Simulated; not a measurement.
**GeH2O···H2O: density, localisation and related maps**

Input file:

```
crystal:
  periodic: [false, false, false]
  atoms:
    - { symbol: Ge, position_ang: [-0.855197, 0.252468, 0.312769] }
    - { symbol: H, position_ang: [1.5156, -0.225072, 1.630862] }
    - { symbol: O, position_ang: [2.04749, 0.021924, 0.834697] }
    - { symbol: H, position_ang: [2.079437, -0.801572, 0.310706] }
    - { symbol: H, position_ang: [-0.582472, 1.101034, -1.024089] }
    - { symbol: O, position_ang: [-0.886191, -1.335546, -0.601848] }
    - { symbol: H, position_ang: [-1.126167, -2.054836, 0.009103] }
basis:
  gaussian: { orbitals: def2-TZVP }
hamiltonian:
  xc: pbe
  dispersion: d4
relax:
  f_tol: 0.03
  max_steps: 50
output:
  orbitals: {}
```

Run with:

```sh
dft run input.yaml --threads 4 --pin off --max-ram 5120MiB --backend cpu --events-out ev --progress --plain --runs-dir out
```

The fields are those of the run's last geometry, not of the input's.

All numbers below come from RKS PBE-D4/def2-TZVP.

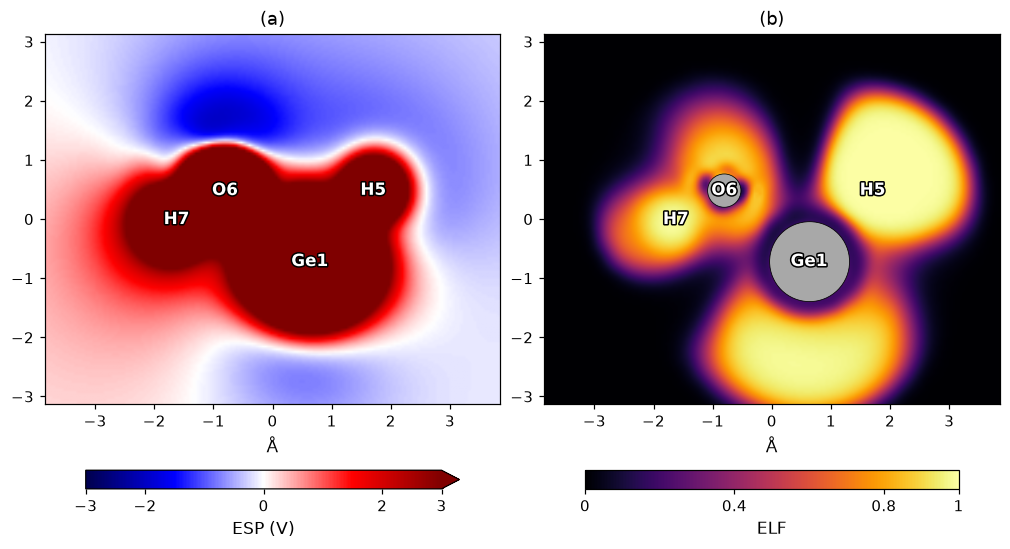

Figure 1. (a) electrostatic potential; (b) electron localisation function on the plane of atoms H5, Ge1 and O6. Grey discs cover the atomic cores in the ELF map.

Q: Describe what can be read from this map.

A: The plane passes through Ge, H and O nuclei.
Ge–O (1.88 Å): the ELF peaks at about 0.85 in the valence shell of O, 0.6 Å from its nucleus, and is about 0.35 at the midpoint.
O–H (0.97 Å): the ELF climbs to about 1 towards the hydrogen, as it does in any bond to H: an ordinary covalent bond to hydrogen.
Ge–H (1.61 Å): the ELF climbs to about 1 towards the hydrogen.
The ELF also peaks beside O6, away from the bonds: lone-pair regions.
Outside the dense part of the complex the potential is most negative (−2.0 V) near O6.

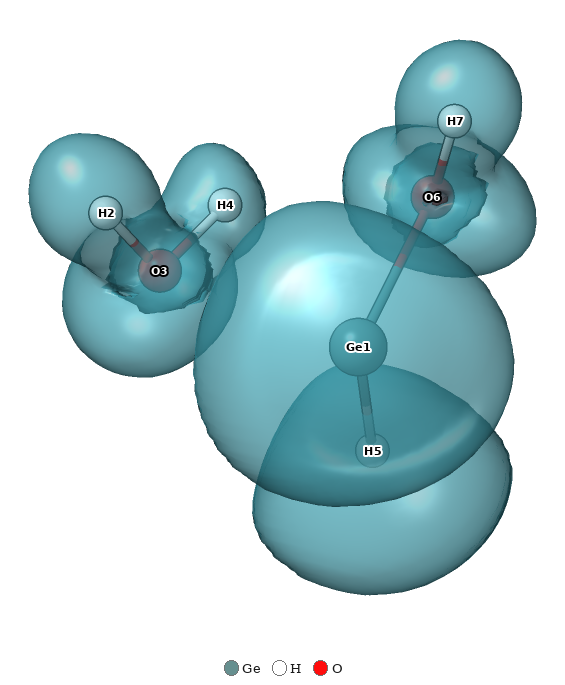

Figure 2. Isosurface of the electron localisation function at 0.75 (cyan), seen across its widest extent. Core shells and regions of very low density are left out.

Q: Where are the electrons localised?

A: At this value the surface marks out one region around a hydrogen nucleus, one lobe on Ge, pointing away from the bonds (lone pairs) and two joined regions spread over several atoms (H, O), in which their bonds and any lone pairs are merged. Profiles from the grid: Ge1···O3 (2.31 Å): the ELF peaks at about 0.90 in the valence shell of O, 0.6 Å from its nucleus, and is about 0.25 at the midpoint.

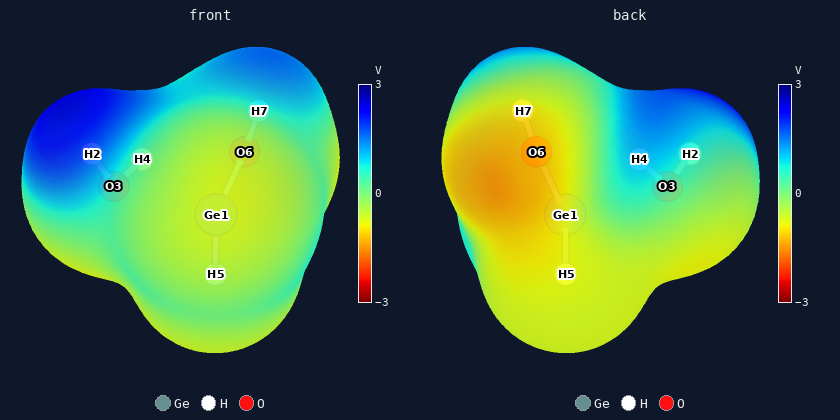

Figure 3. The molecular electrostatic potential painted on the density surface at 0.001 e/bohr³, seen from the front and from behind; red is negative and blue positive.

Q: Where is the surface potential most negative and most positive?

A: The most negative region (about −1.5 V) lies over O6, the most positive (about +2.5 V) over H2. O6 is a likely acceptor of a hydrogen bond.

Time and hardware: the PBE-D4/def2-TZVP relaxation behind this (7 atoms in its input) needed 3.8 s of wall time on 4 threads of AMD EPYC 9R45 (Zen 5), with a peak memory of 0.24 GiB. The host was shared, and the program was a development build.
